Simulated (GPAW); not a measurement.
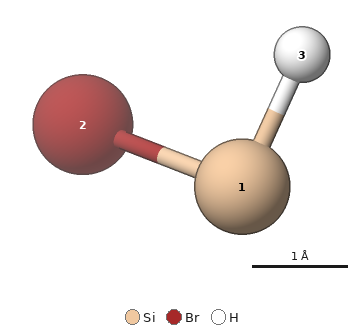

*The structure as given in the input (ball-and-stick view, seen at a tilt; atoms are numbered from 1 in the order of the input).*

**Property calculation, with input and output: SiHBr**

The run: property calculation of SiHBr, SMILES [SiH]Br. Method and program: AM05/dzp, scalar-relativistic datasets + spin-orbit (GPAW 26.7.0).

The geometry comes from this level: PBE0-D4/def2-TZVP.

## Input file (sp.py)
```python
from ase import Atoms
from gpaw import GPAW, setup_paths
from gpaw.atom.configurations import parameters
from gpaw.atom.generator import Generator
from gpaw.spinorbit import soc_eigenstates

molecule = Atoms('SiBrH',
    positions=[[ -0.624700,   0.521900,  -0.296100],
               [  1.340900,   0.401500,   0.781400],
               [ -0.727100,  -0.988300,  -0.498600]])
molecule.center(vacuum=4.5)

for symbol in ['Br', 'H', 'Si']:
    Generator(symbol, xcname='AM05', scalarrel=True, nofiles=True, txt=None).run(**parameters[symbol])
setup_paths.insert(0, '.')

calc = GPAW(mode='lcao',
            xc='AM05',
            h=0.2,
            symmetry='off',
            basis='dzp',
            maxiter=100,
            txt='-')
molecule.calc = calc

energy = molecule.get_potential_energy()
print(f'Energy: {energy:.5f} eV')
forces = molecule.get_forces()
print('Forces (eV/Ang)')
for symbol, f in zip(molecule.symbols, forces):
    print(f'{symbol:2} {f[0]:9.4f} {f[1]:9.4f} {f[2]:9.4f}')
homo, lumo = calc.get_homo_lumo()
print(f'HOMO = {homo:.3f} eV')
print(f'LUMO = {lumo:.3f} eV')
print(f'Gap                     {lumo - homo:.3f} eV')

soc = soc_eigenstates(calc)
soc_levels = soc.eigenvalues()[0]
print('Levels with spin-orbit coupling (eV):')
print(soc_levels.round(3))
```

Machine: 1 thread of Arm Neoverse V1, 24 GiB of memory available, shared host.

Run as:
```bash
python3 -u sp.py | tee sp.out
```

## Log
```
__  _  _
 | _ |_)|_||  |
 |__||  | ||/\| - 26.7.0

units:  Angstrom and eV
cores:  1
OpenMP: False

Versions:
  Python: 3.12.14
  ASE:    3.29.0
  Numpy:  2.5.5
  Scipy:  1.18.1
  Libxc:  7.0.0

        _gpaw.cpython-312-aarch64-linux-gnu.so

Input parameters:
  mode=LCAO(),
  basis={'default': 'dzp'},
  h=0.2,
  maxiter=100,
  symmetry=Symmetry(point_group=False, time_reversal=False),
  xc=XC(name='AM05')
       .--------------------------.
      /|                          |
     / |                          |
    /  |                          |
   /   |                          |
  /    |                          |
 *     |                          |
 |     |                          |
 |     |            Br            |
 |     |                          |
 |     |        Si                |
 |     |       H                  |
 |     |                          |
 |     .--------------------------.
 |    /                          /
 |   /                          /
 |  /                          /
 | /                          /
 |/                          /
 *--------------------------*

Atoms  # Å, Bohr magnetons
|   | symbol |        x |        y |        z |    initial magnetic moments |
|---|--------|----------|----------|----------|-----------------------------|
| 0 |     Si | 4.602400 | 6.010200 | 4.702500 | ( 0.0000,  0.0000,  0.0000) |
| 1 |     Br | 6.568000 | 5.889800 | 5.780000 | ( 0.0000,  0.0000,  0.0000) |
| 2 |      H | 4.500000 | 4.500000 | 4.500000 | ( 0.0000,  0.0000,  0.0000) |

Unit cell  # Å
| periodic |         x |         y |         z |   lengths |    angles |
|----------|-----------|-----------|-----------|-----------|-----------|
|       no | 11.068000 |  0.000000 |  0.000000 | 11.068000 | 90.000000 |
|       no |  0.000000 | 10.510200 |  0.000000 | 10.510200 | 90.000000 |
|       no |  0.000000 |  0.000000 | 10.280000 | 10.280000 | 90.000000 |

Number of symmetries: 1
Symmetry operations  # r_c * U_cc + t_c -> r_c
|   | kind |            matrix            |
|---|------|------------------------------|
| 0 |  E   |  1, 0, 0,  0, 1, 0,  0, 0, 1 |

BZ-sampling:
  Number of BZ points: 1
  Number of IBZ points: 1

  Monkhorst-Pack size: [1, 1, 1]
  Monkhorst-Pack shift: [0, 0, 0]

K-points  # in reciprocal-cell coordinates
|   |                                coordinates |     weight |
|---|--------------------------------------------|------------|
| 0 | (  0.00000000,   0.00000000,   0.00000000) | 1.00000000 |

basis functions: 31
Spin-components: 1 (collinear spins)
Bands:           9
Projectors:      13
Spin-degeneracy: 2
Datatype:        <class 'float'>

  Storage: CPU
  Wave functions: 2_232 bytes (2_232 per core)

Parallelization:
  kpt:    1
  domain: 1
  band:   1

Density:
  Valence electrons: 12.0
  Components: 1
  Grid points: [56 52 52]
  Charge: 0.0  # |e|

Potential:
  Grid points: [56 52 52]

species:
  Si:
    name:    Silicon
    Z:       14.0
    valence: 4
    core:    10
    charge:  0.0  # [|e|]
    file:    Si.AM05
    compensation charges:
      type: gauss
      rc: 0.33  # [Å]
      lmax: 2
    cutoffs:
      filter: 1.86  # [Å]
      core: 2.06  # [Å]
    projectors
    | kind |    occ | energy [eV] | rcut [Å] |
    |------|--------|-------------|----------|
    |   3s |  2.000 |     -10.727 |    1.058 |
    |   3p |  2.000 |      -4.032 |    1.058 |
    |    s |        |      16.485 |    1.058 |
    |    p |        |      23.180 |    1.058 |
    |    d |        |       0.000 |    1.058 |

    LCAO basis set for Si:
      Name: dzp
      File: Si.dzp.basis.gz
      Number of radial functions: 5
      Number of spherical harmonics: 13
        l=0, rc=6.8594 Bohr: 3s-sz confined orbital
        l=1, rc=9.0625 Bohr: 3p-sz confined orbital
        l=0, rc=3.8906 Bohr: 3s-dz split-valence wave
        l=1, rc=5.2344 Bohr: 3p-dz split-valence wave
        l=2, rc=9.0625 Bohr: d-type Gaussian polarization
      Number of RI-basis functions 0

  Br:
    name:    Bromine
    Z:       35.0
    valence: 7
    core:    28
    charge:  0.0  # [|e|]
    file:    Br.AM05
    compensation charges:
      type: gauss
      rc: 0.35  # [Å]
      lmax: 2
    cutoffs:
      filter: 1.98  # [Å]
      core: 2.38  # [Å]
    projectors
    | kind |    occ | energy [eV] | rcut [Å] |
    |------|--------|-------------|----------|
    |   4s |  2.000 |     -20.079 |    1.111 |
    |   4p |  5.000 |      -7.824 |    1.111 |
    |    s |        |       7.133 |    1.111 |
    |    p |        |      19.388 |    1.111 |
    |    d |        |       0.000 |    1.111 |

    LCAO basis set for Br:
      Name: dzp
      File: Br.dzp.basis.gz
      Number of radial functions: 5
      Number of spherical harmonics: 13
        l=0, rc=5.3594 Bohr: 4s-sz confined orbital
        l=1, rc=6.8125 Bohr: 4p-sz confined orbital
        l=0, rc=2.9375 Bohr: 4s-dz split-valence wave
        l=1, rc=3.8906 Bohr: 4p-dz split-valence wave
        l=2, rc=6.8125 Bohr: d-type Gaussian polarization
      Number of RI-basis functions 0

  H:
    name:    Hydrogen
    Z:       1.0
    valence: 1
    core:    0
    charge:  0.0  # [|e|]
    file:    H.AM05
    compensation charges:
      type: gauss
      rc: 0.15  # [Å]
      lmax: 2
    cutoffs:
      filter: 0.85  # [Å]
      core: 0.53  # [Å]
    projectors
    | kind |    occ | energy [eV] | rcut [Å] |
    |------|--------|-------------|----------|
    |   1s |  1.000 |      -6.332 |    0.476 |
    |    s |        |      20.879 |    0.476 |
    |    p |        |       0.000 |    0.476 |

    LCAO basis set for H:
      Name: dzp
      File: H.dzp.basis.gz
      Number of radial functions: 3
      Number of spherical harmonics: 5
        l=0, rc=6.4219 Bohr: 1s-sz confined orbital
        l=0, rc=3.6094 Bohr: 1s-dz split-valence wave
        l=1, rc=6.4219 Bohr: p-type Gaussian polarization
      Number of RI-basis functions 0

Reference energy: -78691.345726  # eV

eigensolver:
  <gpaw.new.lcao.eigensolver.LCAOEigensolver object at 0xefa954681100>
density mixing:
  MSR1-Mixer
  Pratt-step length: 0.05
  Maximum mixing coefficient: 0.75
  Old densities: 10
  SVD Regularization: 0.005
  Good broyden scale: 1.0
  Trust region scale: 1.0
  Backstep threshold: 4.0
  History deletion threshold: 6.0
  Fourier metric: weight=20.0, sigma=0.015

occupation numbers:
  # Zero width

FastPoissonSolver using
    Stencil: 6*3+1=19 point O(h^6) finite-difference Laplacian
    FFT axes: []
    FST axes: [np.int64(1), np.int64(2), np.int64(0)]

xc functional:
  name: AM05 with 2 nearest neighbor stencil
interpolation: tri-quintic # 5. degree polynomial

       .--------------------------.
      /|                          |
     / |                          |
    /  |                          |
   /   |                          |
  /    |                          |
 *     |                          |
 |     |                          |
 |     |            Br            |
 |     |                          |
 |     |        Si                |
 |     |       H                  |
 |     |                          |
 |     .--------------------------.
 |    /                          /
 |   /                          /
 |  /                          /
 | /                          /
 |/                          /
 *--------------------------*

Atoms  # Å, Bohr magnetons
|   | symbol |        x |        y |        z |    initial magnetic moments |
|---|--------|----------|----------|----------|-----------------------------|
| 0 |     Si | 4.602400 | 6.010200 | 4.702500 | ( 0.0000,  0.0000,  0.0000) |
| 1 |     Br | 6.568000 | 5.889800 | 5.780000 | ( 0.0000,  0.0000,  0.0000) |
| 2 |      H | 4.500000 | 4.500000 | 4.500000 | ( 0.0000,  0.0000,  0.0000) |

Unit cell  # Å
| periodic |         x |         y |         z |   lengths |    angles |
|----------|-----------|-----------|-----------|-----------|-----------|
|       no | 11.068000 |  0.000000 |  0.000000 | 11.068000 | 90.000000 |
|       no |  0.000000 | 10.510200 |  0.000000 | 10.510200 | 90.000000 |
|       no |  0.000000 |  0.000000 | 10.280000 | 10.280000 | 90.000000 |

Number of symmetries: 1
Symmetry operations  # r_c * U_cc + t_c -> r_c
|   | kind |            matrix            |
|---|------|------------------------------|
| 0 |  E   |  1, 0, 0,  0, 1, 0,  0, 0, 1 |

BZ-sampling:
  Number of BZ points: 1
  Number of IBZ points: 1

  Monkhorst-Pack size: [1, 1, 1]
  Monkhorst-Pack shift: [0, 0, 0]

K-points  # in reciprocal-cell coordinates
|   |                                coordinates |     weight |
|---|--------------------------------------------|------------|
| 0 | (  0.00000000,   0.00000000,   0.00000000) | 1.00000000 |

basis functions: 31
Spin-components: 1 (collinear spins)
Bands:           9
Projectors:      13
Spin-degeneracy: 2
Datatype:        <class 'float'>

  Storage: CPU
  Wave functions: 2_232 bytes (2_232 per core)

Parallelization:
  kpt:    1
  domain: 1
  band:   1

Density:
  Valence electrons: 12.0
  Components: 1
  Grid points: [56 52 52]
  Charge: 0.0  # |e|

Potential:
  Grid points: [56 52 52]

species:
  Si:
    name:    Silicon
    Z:       14.0
    valence: 4
    core:    10
    charge:  0.0  # [|e|]
    file:    Si.AM05
    compensation charges:
      type: gauss
      rc: 0.33  # [Å]
      lmax: 2
    cutoffs:
      filter: 1.86  # [Å]
      core: 2.06  # [Å]
    projectors
    | kind |    occ | energy [eV] | rcut [Å] |
    |------|--------|-------------|----------|
    |   3s |  2.000 |     -10.727 |    1.058 |
    |   3p |  2.000 |      -4.032 |    1.058 |
    |    s |        |      16.485 |    1.058 |
    |    p |        |      23.180 |    1.058 |
    |    d |        |       0.000 |    1.058 |

    LCAO basis set for Si:
      Name: dzp
      File: Si.dzp.basis.gz
      Number of radial functions: 5
      Number of spherical harmonics: 13
        l=0, rc=6.8594 Bohr: 3s-sz confined orbital
        l=1, rc=9.0625 Bohr: 3p-sz confined orbital
        l=0, rc=3.8906 Bohr: 3s-dz split-valence wave
        l=1, rc=5.2344 Bohr: 3p-dz split-valence wave
        l=2, rc=9.0625 Bohr: d-type Gaussian polarization
      Number of RI-basis functions 0

  Br:
    name:    Bromine
    Z:       35.0
    valence: 7
    core:    28
    charge:  0.0  # [|e|]
    file:    Br.AM05
    compensation charges:
      type: gauss
      rc: 0.35  # [Å]
      lmax: 2
    cutoffs:
      filter: 1.98  # [Å]
      core: 2.38  # [Å]
    projectors
    | kind |    occ | energy [eV] | rcut [Å] |
    |------|--------|-------------|----------|
    |   4s |  2.000 |     -20.079 |    1.111 |
    |   4p |  5.000 |      -7.824 |    1.111 |
    |    s |        |       7.133 |    1.111 |
    |    p |        |      19.388 |    1.111 |
    |    d |        |       0.000 |    1.111 |

    LCAO basis set for Br:
      Name: dzp
      File: Br.dzp.basis.gz
      Number of radial functions: 5
      Number of spherical harmonics: 13
        l=0, rc=5.3594 Bohr: 4s-sz confined orbital
        l=1, rc=6.8125 Bohr: 4p-sz confined orbital
        l=0, rc=2.9375 Bohr: 4s-dz split-valence wave
        l=1, rc=3.8906 Bohr: 4p-dz split-valence wave
        l=2, rc=6.8125 Bohr: d-type Gaussian polarization
      Number of RI-basis functions 0

  H:
    name:    Hydrogen
    Z:       1.0
    valence: 1
    core:    0
    charge:  0.0  # [|e|]
    file:    H.AM05
    compensation charges:
      type: gauss
      rc: 0.15  # [Å]
      lmax: 2
    cutoffs:
      filter: 0.85  # [Å]
      core: 0.53  # [Å]
    projectors
    | kind |    occ | energy [eV] | rcut [Å] |
    |------|--------|-------------|----------|
    |   1s |  1.000 |      -6.332 |    0.476 |
    |    s |        |      20.879 |    0.476 |
    |    p |        |       0.000 |    0.476 |

    LCAO basis set for H:
      Name: dzp
      File: H.dzp.basis.gz
      Number of radial functions: 3
      Number of spherical harmonics: 5
        l=0, rc=6.4219 Bohr: 1s-sz confined orbital
        l=0, rc=3.6094 Bohr: 1s-dz split-valence wave
        l=1, rc=6.4219 Bohr: p-type Gaussian polarization
      Number of RI-basis functions 0

Reference energy: -78691.345726  # eV

eigensolver:
  <gpaw.new.lcao.eigensolver.LCAOEigensolver object at 0xefa94df4cc50>
density mixing:
  MSR1-Mixer
  Pratt-step length: 0.05
  Maximum mixing coefficient: 0.75
  Old densities: 10
  SVD Regularization: 0.005
  Good broyden scale: 1.0
  Trust region scale: 1.0
  Backstep threshold: 4.0
  History deletion threshold: 6.0
  Fourier metric: weight=20.0, sigma=0.015

occupation numbers:
  # Zero width

FastPoissonSolver using
    Stencil: 6*3+1=19 point O(h^6) finite-difference Laplacian
    FFT axes: []
    FST axes: [np.int64(1), np.int64(2), np.int64(0)]

xc functional:
  name: AM05 with 2 nearest neighbor stencil
interpolation: tri-quintic # 5. degree polynomial

Initialization done in: 2.927 s

convergence criteria:
- Maximum [total energy] change in last 3 cyles: 0.0005 eV / valence electron
- Maximum integral of absolute [dens]ity change: 0.0001 electrons / valence electron
- Maximum integral of absolute [eigenst]ate change: 4e-08 eV^2 / valence electron
maximum number of iterations: 100

SCF iterations
|iter     |     time |      energy | eigst |  dens |
|---------|----------|-------------|-------|-------|
|iter:   1| 00:00:03 |   -9.208838 |      c|       |
|iter:   2| 00:00:04 |   -9.139161 |      c| -0.91 |
|iter:   3| 00:00:04 |   -8.720360 |      c| -0.93 |
|iter:   4| 00:00:05 |   -8.708372 |      c| -1.52 |
|iter:   5| 00:00:06 |   -8.708222 |      c| -2.17 |
|iter:   6| 00:00:06 |   -8.708226c|      c| -2.76 |
|iter:   7| 00:00:07 |   -8.708227c|      c| -3.41 |
|iter:   8| 00:00:07 |   -8.708227c|      c| -4.05c|

Converged in 8 steps
SCF loop duration: 4.210 s (0.526 s/step)
Energy contributions relative to reference atoms: (reference = -78691.345726)

Energy contributions:
  Kinetic:          17.412956
  Coulomb:         -16.843318
  Zero:             -0.018634
  External:          0.000000
  Xc:               -9.259231
  Entropy:           0.000000
  Spinorbit:         0.000000
  ----------------------------
  Free energy:      -8.708227
  Extrapolated:     -8.708227

dipole moment: (-0.106006, -0.054541, -0.064285)  # |e|*Ang

Fermi level: -4.523
Eigenvalues  # (at kpt = [0.000, 0.000, 0.000])
| band index |      eig [eV] | occ [0-2] |
|------------|---------------|-----------|
|          0 |       -19.818 |     2.000 |
|          1 |       -12.240 |     2.000 |
|          2 |        -8.557 |     2.000 |
|          3 |        -7.577 |     2.000 |
|          4 |        -7.299 |     2.000 |
|          5 |        -5.477 |     2.000 |
|          6 |        -3.569 |     0.000 |
|          7 |        -0.670 |     0.000 |
|          8 |         1.355 |     0.000 |

Gap: 1.908 eV
Transition (v -> c):
  (s=0, k=0, n=5, [0.00, 0.00, 0.00]) -> (s=0, k=0, n=6, [0.00, 0.00, 0.00])
No difference between direct/indirect transitions
vacuum-level: 0.000  # V
Energy: -8.70823 eV

Forces  # eV/Ang
|        x |        y |        z |
|----------|----------|----------|
| -0.21574 |  0.57515 | -0.06114 |  # Si   0
|  0.23663 | -0.03361 |  0.12873 |  # Br   1
| -0.01489 | -0.54725 | -0.06191 |  # H    2

Force computation time: 0.099  # s
Forces (eV/Ang)
Si   -0.2157    0.5752   -0.0611
Br    0.2366   -0.0336    0.1287
H    -0.0149   -0.5473   -0.0619
HOMO = -5.477 eV
LUMO = -3.569 eV
Gap                     1.908 eV
Levels with spin-orbit coupling (eV):
[-19.818 -19.818 -12.242 -12.242  -8.582  -8.582  -7.617  -7.617  -7.241
  -7.241  -5.471  -5.471  -3.566  -3.566  -0.668  -0.668   1.356   1.356]
```

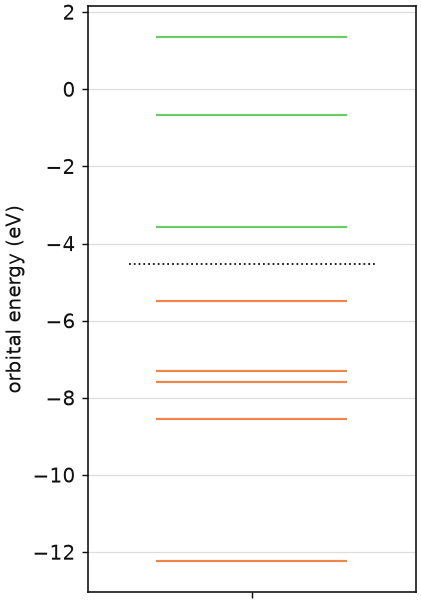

*Orbital energies near the frontier; the dotted line parts filled from empty levels, and levels within 0.02 eV of each other stand side by side.*

Highest filled −5.48 eV, lowest empty −3.57 eV, 1.91 eV apart.

## Summary

```csv
quantity,value
outcome,converged
energy relative to the program's reference atoms,−8.7082 eV
basis functions,31
largest force,0.617 eV/Å
HOMO,−5.48 eV
LUMO,−3.57 eV
dipole moment,0.65 D
wall time,9.3 s
peak memory,0.41 GiB
```

## Remarks

Further notes kept with the run: datasets made with stock radii, not tested.
